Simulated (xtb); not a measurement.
## C₃H₅P: single-point calculation

- system: C₃H₅P, SMILES C=CP=C
- method: GFN1-xTB (xtb 6.7.1 later snapshot)

The geometry comes from this level: GFN2-xTB.

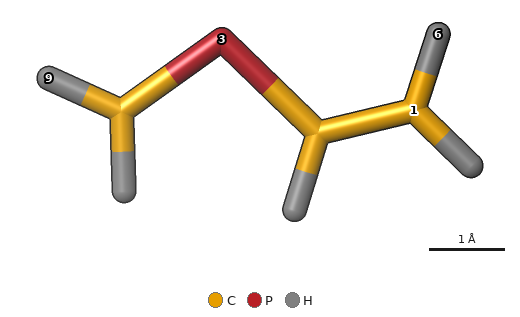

**Figure 1.** The input geometry (stick view, seen on its broad side; atoms are numbered from 1 in the order of the input).

The input (start.xyz)
```
9

C      0.30630000     1.70338000    -0.81384000
C      0.02033000     0.45819000    -0.45473000
P      0.27612000    -0.14581000     1.23722000
C     -0.24453000    -1.72031000     1.07085000
H      0.15448000     2.06080000    -1.81998000
H      0.70787000     2.41399000    -0.10970000
H     -0.38289000    -0.24671000    -1.17315000
H     -0.61140000    -2.13753000     0.14630000
H     -0.22630000    -2.38601000     1.91702000
```

File xtb.inp
```
$scc
   guess=goedecker
$end
```

Launched with:
```bash
xtb -I xtb.inp --sp --gfn 1 -P 1 -- start.xyz > out.txt 2> xtb.err
```

The program's output
```
* xtb version 6.7.1
   ID    Z sym.   atoms
    1    6 C      1, 2, 4
    2   15 P      3
    3    1 H      5-9

           -------------------------------------------------
          |                Calculation Setup                |
           -------------------------------------------------

          program call               : xtb -I xtb.inp --sp --gfn 1 -P 1 -- start.xyz
          coordinate file            : start.xyz
          omp threads                :                     1

           -------------------------------------------------
          |                 G F N 1 - x T B                 |
           -------------------------------------------------

      * Hamiltonian:
        H0-scaling (s, p, d)           1.850000    2.250000    2.000000
        zeta-weighting                 0.000000
      * Dispersion:
        s8                             2.400000
        a1                             0.630000
        a2                             5.000000
        s9                             0.000000
      * Repulsion:
        kExp                           1.500000
        rExp                           1.000000
      * Coulomb:
        alpha                          2.000000
        third order                    atomic
        anisotropic                    false
      * Halogen bond correction:
        rad-scale                      1.300000
        damping                        0.440000

          ...................................................
          :                      SETUP                      :
          :.................................................:
          :  # basis functions                  32          :
          :  # atomic orbitals                  31          :
          :  # shells                           19          :
          :  # electrons                        22          :
          :  # halogen bonds                     0          :
          :  max. iterations                   250          :
          :  Hamiltonian                  GFN1-xTB          :
          :  restarted?                      false          :
          :  GBSA solvation                  false          :
          :  PC potential                    false          :
          :  electronic temp.          300.0000000     K    :
          :  accuracy                    1.0000000          :
          :  -> integral cutoff          0.2500000E+02      :
          :  -> integral neglect         0.1000000E-07      :
          :  -> SCF convergence          0.1000000E-05 Eh   :
          :  -> wf. convergence          0.2000000E-04 e    :
          :  Broyden damping             0.4000000          :
          :  net charge                          0          :
          :  unpaired electrons                  0          :
          ...................................................

 iter      E             dE          RMSdq      gap      omega  full diag
   1    -11.6644381 -0.116644E+02  0.865E+00    3.24       0.0  T
   2    -11.6055906  0.588475E-01  0.521E+00    3.02       1.0  T
   3    -11.4534036  0.152187E+00  0.571E+00    2.88       1.0  T
   4    -11.7366418 -0.283238E+00  0.120E+00    3.12       1.0  T
   5    -11.7521515 -0.155097E-01  0.141E-01    3.05       1.0  T
   6    -11.7525029 -0.351399E-03  0.281E-02    3.05       1.2  T
   7    -11.7525092 -0.632520E-05  0.278E-02    3.06       1.2  T
   8    -11.7525180 -0.883972E-05  0.309E-03    3.05      10.8  T
   9    -11.7525181 -0.900454E-07  0.894E-04    3.05      37.3  T
  10    -11.7525181 -0.413925E-08  0.413E-04    3.05      80.8  T
  11    -11.7525181 -0.577439E-09  0.192E-04    3.05     173.2  T
  12    -11.7525181 -0.364036E-09  0.664E-05    3.05     502.0  T

   *** convergence criteria satisfied after 12 iterations ***

         #    Occupation            Energy/Eh            Energy/eV
      -------------------------------------------------------------
         1        2.0000           -0.7433848             -20.2285
       ...           ...                  ...                  ...
         5        2.0000           -0.5496055             -14.9555
         6        2.0000           -0.5307314             -14.4419
         7        2.0000           -0.5003385             -13.6149
         8        2.0000           -0.4688574             -12.7583
         9        2.0000           -0.4653505             -12.6628
        10        2.0000           -0.4238177             -11.5327
        11        2.0000           -0.4116652             -11.2020 (HOMO)
        12                         -0.2994143              -8.1475 (LUMO)
        13                         -0.2363162              -6.4305
        14                         -0.1749406              -4.7604
        15                         -0.1281278              -3.4865
        16                         -0.1074154              -2.9229
       ...                                ...                  ...
        31                          1.0454437              28.4480
      -------------------------------------------------------------
                  HL-Gap            0.1122509 Eh            3.0545 eV
             Fermi-level           -0.3555397 Eh           -9.6747 eV

 SCC (total)                   0 d,  0 h,  0 min,  0.005 sec
 SCC setup                      ...        0 min,  0.000 sec (  1.306%)
 Dispersion                     ...        0 min,  0.000 sec (  0.581%)
 classical contributions        ...        0 min,  0.000 sec (  0.113%)
 integral evaluation            ...        0 min,  0.001 sec ( 20.900%)
 iterations                     ...        0 min,  0.002 sec ( 38.087%)
 molecular gradient             ...        0 min,  0.002 sec ( 36.813%)
 printout                       ...        0 min,  0.000 sec (  2.021%)

         :::::::::::::::::::::::::::::::::::::::::::::::::::::
         ::                     SUMMARY                     ::
         :::::::::::::::::::::::::::::::::::::::::::::::::::::
         :: total energy             -11.574480847986 Eh    ::
         :: gradient norm              0.015717661004 Eh/a0 ::
         :: HOMO-LUMO gap              3.054503819224 eV    ::
         ::.................................................::
         :: SCC energy               -11.752518144448 Eh    ::
         :: -> electrostatic           0.000688129589 Eh    ::
         :: repulsion energy           0.180962753272 Eh    ::
         :: dispersion energy         -0.002925456810 Eh    ::
         :: halogen bond corr.         0.000000000000 Eh    ::
         :: add. restraining           0.000000000000 Eh    ::
         :: total charge              -0.000000000000 e     ::
         :::::::::::::::::::::::::::::::::::::::::::::::::::::

           -------------------------------------------------
          |                Property Printout                |
           -------------------------------------------------

    * Orbital Energies and Occupations

         #    Occupation            Energy/Eh            Energy/eV
      -------------------------------------------------------------
         1        2.0000           -0.7433848             -20.2285
         2        2.0000           -0.6436053             -17.5134
         3        2.0000           -0.5976155             -16.2619
         4        2.0000           -0.5917812             -16.1032
         5        2.0000           -0.5496055             -14.9555
         6        2.0000           -0.5307314             -14.4419
         7        2.0000           -0.5003385             -13.6149
         8        2.0000           -0.4688574             -12.7583
         9        2.0000           -0.4653505             -12.6628
        10        2.0000           -0.4238177             -11.5327
        11        2.0000           -0.4116652             -11.2020 (HOMO)
        12                         -0.2994143              -8.1475 (LUMO)
        13                         -0.2363162              -6.4305
        14                         -0.1749406              -4.7604
        15                         -0.1281278              -3.4865
        16                         -0.1074154              -2.9229
        17                         -0.0883116              -2.4031
        18                         -0.0711550              -1.9362
        19                         -0.0542945              -1.4774
        20                         -0.0433064              -1.1784
        21                          0.0455753               1.2402
        22                          0.0579558               1.5771
       ...                                ...                  ...
        31                          1.0454437              28.4480
      -------------------------------------------------------------
                  HL-Gap            0.1122509 Eh            3.0545 eV
             Fermi-level           -0.3555397 Eh           -9.6747 eV

  Mulliken/CM5 charges         n(s)   n(p)   n(d)
     1     -0.04869 -0.14786   1.054  2.995  0.000
     2     -0.04645 -0.07053   1.081  2.965  0.000
     3      0.04749 -0.05739   1.826  2.967  0.159
     4     -0.12485 -0.17669   1.044  3.080  0.000
     5      0.03245  0.08568   0.968  0.000  0.000
     6      0.03078  0.08584   0.969  0.000  0.000
     7      0.03328  0.09205   0.967  0.000  0.000
     8      0.03909  0.09545   0.961  0.000  0.000
     9      0.03690  0.09345   0.963  0.000  0.000

Wiberg/Mayer (AO) data.
largest (>0.10) Wiberg bond orders for each atom

 ---------------------------------------------------------------------------
     #   Z sym  total        # sym  WBO       # sym  WBO       # sym  WBO
 ---------------------------------------------------------------------------
     1   6      3.996 --     2      1.905     6      0.980     5      0.977
     2   6      3.991 --     1      1.905     3      1.090     7      0.966
     3  15      3.157 --     4      1.952     2      1.090
     4   6      3.991 --     3      1.952     9      0.972     8      0.967
     5   1      1.007 --     1      0.977
     6   1      1.007 --     1      0.980
     7   1      1.001 --     2      0.966
     8   1      0.999 --     4      0.967
     9   1      1.007 --     4      0.972
 ---------------------------------------------------------------------------

Topologies differ in total number of bonds
Writing topology from bond orders to xtbtopo.mol

 dipole moment from electron density (au)
     X       Y       Z
  -0.0409   0.1534  -0.3373  total (Debye):    0.948

           -------------------------------------------------
          | TOTAL ENERGY              -11.574480847986 Eh   |
          | GRADIENT NORM               0.015717661004 Eh/α |
          | HOMO-LUMO GAP               3.054503819224 eV   |
           -------------------------------------------------

------------------------------------------------------------------------
------------------------------------------------------------------------
 total:
 *  cpu-time:     0 d,  0 h,  0 min,  0.009 sec
 * ratio c/w:     1.000 speedup
 SCF:
 *  cpu-time:     0 d,  0 h,  0 min,  0.005 sec
 * ratio c/w:     1.000 speedup
```

Standard error
```
normal termination of xtb
```

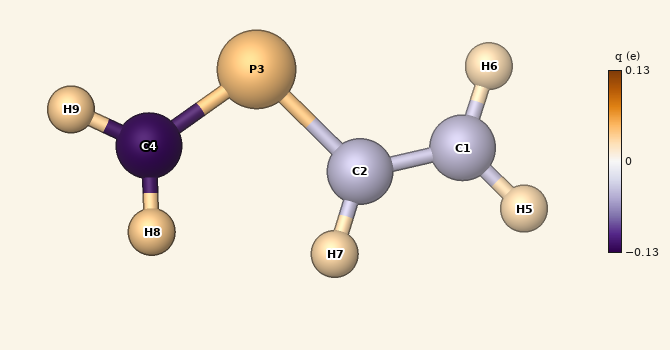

**Figure 2.** Mulliken charges, as the colour of each atom (ball-and-stick view, seen at a tilt; atoms are numbered from 1 in the order of the input). By element: C −0.12 to −0.05, P +0.05 and H +0.03 to +0.04 e.

Results in brief

| quantity | value |
| --- | --- |
| outcome | converged |
| electrons treated | 22 |
| total energy | −11.574481 hartree |
| dispersion energy | −0.002925 hartree |
| basis functions | 32 |
| HOMO | −11.20 eV |
| LUMO | −8.15 eV |
| dipole moment | 0.95 D |
| hardware | 1 thread of Arm Neoverse V2, 24 GiB of memory available, shared host |
| peak memory | 0.072 GiB |
